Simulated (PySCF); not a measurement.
**NMR shielding calculation of C9H12**

C9H12, computed with GIAO HCTH407/pcSseg-1 NMR shielding, non-relativistic, IEF-PCM acetonitrile (PySCF 2.14.0).

The geometry comes from this level: GFN2-xTB. Figures and captions count atoms from 1; the log counts them from 0 in places.

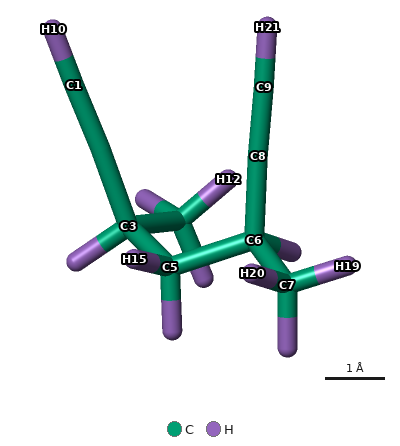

The structure as given in the input (stick view, seen at a tilt; atoms are numbered from 1 in the order of the input). Bond lengths as drawn: C–C 1.20 to 1.54 Å and C–H 1.05 to 1.10 Å.

Input file
```
{"job": {"xc": "HCTH407", "basis": "pcSseg-1", "solvent": "acetonitrile", "grid": 3, "scf": {"guess": "huckel"}, "kind": "nmr", "pop": false}, "charge": 0, "multiplicity": 1}
C     -1.181508     2.732460     0.529836
C     -1.240792     1.539926     0.604041
C     -1.375032     0.099058     0.736622
C     -2.093580    -0.471920    -0.489030
C     -0.015434    -0.571026     1.009712
C      0.903645    -0.736048    -0.209540
C      2.221983    -1.393297     0.214733
C      1.185532     0.533957    -0.854269
C      1.467244     1.555570    -1.409264
H     -1.103609     3.774956     0.446085
H     -2.002483    -0.082370     1.621067
H     -1.570997    -0.195599    -1.401752
H     -3.103915    -0.072164    -0.545303
H     -2.153653    -1.556756    -0.422944
H      0.508907     0.013506     1.770307
H     -0.201003    -1.567171     1.421750
H      0.413801    -1.388191    -0.942758
H      2.033053    -2.368301     0.659988
H      2.874536    -1.523526    -0.645829
H      2.736996    -0.771353     0.944027
H      1.687389     2.465232    -1.882242
```

The first line tells a small driver script what to run in PySCF; the rest is the geometry in Å.

Hardware: 1 CPU thread, shared host.

Command:
```bash
OMP_NUM_THREADS=1 python <driver script> task.json out
```

Output
```
final grid: 244760 points
cycle   1  E = -346.0347757211  dE = -2.198e-01  |g| = 3.848e+00  |ddm| = 5.928e+00
cycle   2  E = -328.2465161439  dE =  1.779e+01  |g| = 6.970e+00  |ddm| = 6.773e+01
cycle   3  E = -349.1037727827  dE = -2.086e+01  |g| = 1.797e+00  |ddm| = 6.769e+01
cycle   4  E = -349.6546243688  dE = -5.509e-01  |g| = 1.169e+00  |ddm| = 2.799e+00
cycle   5  E = -349.9268962699  dE = -2.723e-01  |g| = 4.817e-01  |ddm| = 1.070e+00
cycle   6  E = -349.9751221743  dE = -4.823e-02  |g| = 1.704e-01  |ddm| = 4.750e-01
cycle   7  E = -349.9813730176  dE = -6.251e-03  |g| = 6.812e-02  |ddm| = 1.582e-01
cycle   8  E = -349.9824905063  dE = -1.117e-03  |g| = 1.600e-02  |ddm| = 5.622e-02
cycle   9  E = -349.9825479607  dE = -5.745e-05  |g| = 5.756e-03  |ddm| = 1.568e-02
cycle  10  E = -349.9825560014  dE = -8.041e-06  |g| = 7.998e-04  |ddm| = 5.186e-03
cycle  11  E = -349.9825561530  dE = -1.515e-07  |g| = 2.102e-04  |ddm| = 1.075e-03
cycle  12  E = -349.9825561634  dE = -1.047e-08  |g| = 7.720e-05  |ddm| = 3.357e-04
cycle  13  E = -349.9825561633  dE =  9.356e-11  |g| = 8.071e-05  |ddm| = 1.344e-04
cycle  14  E = -349.9825561651  dE = -1.726e-09  |g| = 6.901e-06  |ddm| = 7.534e-05
cycle  15  E = -349.9825561651  dE = -9.095e-12  |g| = 3.957e-06  |ddm| = 1.058e-05
converged SCF energy = -349.9825561651

GIAO shielding tensors (ppm)
atom      isotropic    diamagn.    paramagn.     s11        s22        s33       span
  0 C      114.673     258.850    -144.178     44.015     54.699    245.304    201.290
  1 C       92.067     261.854    -169.788    -12.492     -3.335    292.027    304.519
  2 C      154.880     243.219     -88.339    147.249    155.821    161.571     14.322
  3 C      163.808     246.468     -82.660    149.080    159.450    182.894     33.815
  4 C      139.964     246.390    -106.426    123.268    140.266    156.358     33.090
  5 C      157.307     243.487     -86.181    145.120    157.824    168.976     23.856
  6 C      158.519     244.046     -85.527    140.487    149.359    185.711     45.224
  7 C       93.775     263.205    -169.431     -8.564     -1.121    291.008    299.572
  8 C      111.276     257.989    -146.713     39.317     50.419    244.090    204.773
  9 H       30.203      36.532      -6.329     24.895     25.453     40.262     15.367
 10 H       28.467      27.907       0.559     24.694     26.137     34.569      9.875
 11 H       30.069      30.491      -0.422     26.129     30.549     33.530      7.401
 12 H       30.176      27.735       2.441     26.132     27.801     36.596     10.464
 13 H       30.544      29.719       0.825     26.126     28.406     37.101     10.975
 14 H       29.880      31.184      -1.304     25.947     30.190     33.503      7.556
 15 H       29.878      31.668      -1.790     25.134     29.856     34.644      9.510
 16 H       28.684      30.247      -1.563     25.145     28.209     32.697      7.552
 17 H       30.465      28.084       2.381     26.020     28.147     37.229     11.210
 18 H       30.164      27.310       2.854     26.072     27.875     36.545     10.473
 19 H       30.465      28.788       1.678     27.192     28.903     35.301      8.109
 20 H       30.148      36.389      -6.242     24.801     25.544     40.098     15.296
```

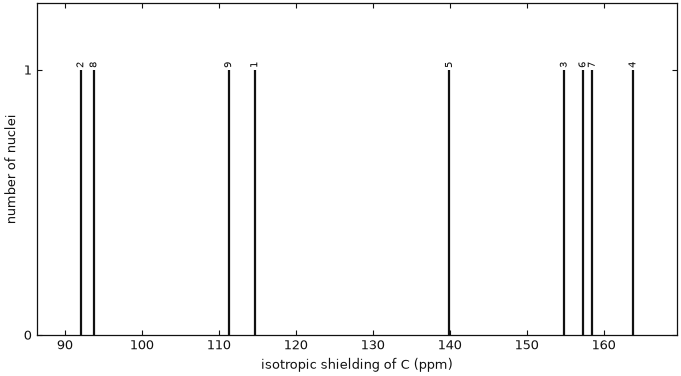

Isotropic shieldings of the carbon nuclei in this fixed geometry, labelled by atom number; shielding grows to the right, so chemical shift grows to the left. The least shielded is C2 (92.1 ppm), the most shielded C4 (163.8 ppm).

Results in brief

| quantity | value |
| --- | --- |
| outcome | converged |
| total energy | −349.982556 hartree |
| HOMO | −6.12 eV |
| LUMO | −0.27 eV |
| dipole moment | 1.97 D |
| isotropic shielding, C | 92.1 to 163.8 ppm |
| isotropic shielding, H | 28.5 to 30.5 ppm |
| wall time | 42 s |
| peak memory | 1.4 GiB |

Hardware: one thread of Arm Neoverse V2. The machine was shared with other jobs.
